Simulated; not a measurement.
# Simulated scanning tunnelling microscopy of Ni(331)

Constant-current images of Ni(331), simulated with PBE, 24 × 12 k-points in the plane, at a sample bias of −2 V and +2 V. Heights count from the topmost atom.

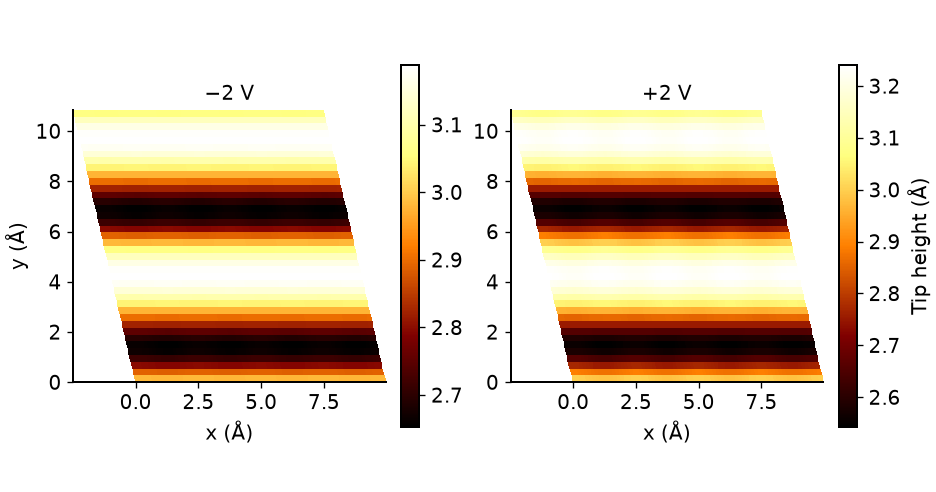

At −2 V, where electrons tunnel out of filled states of the sample, the tip stands highest along rows of Ni atoms, and its height varies by 0.54 Å. At +2 V, where electrons tunnel into empty states of the sample, the tip stands highest along rows of Ni atoms, and its height varies by 0.70 Å. Both polarities show the maximum at the same kind of site. The images rest on the density of states at the tip's centre (Tersoff–Hamann), without a real tip's shape or forces.

Cost of the run (SCF and DOS, PBE, spin-polarised, Ni, 11 atoms, k-mesh 24×12×1, cutoff 420 eV): 20 min of wall time on 4 threads of Arm Neoverse V1, shared host.
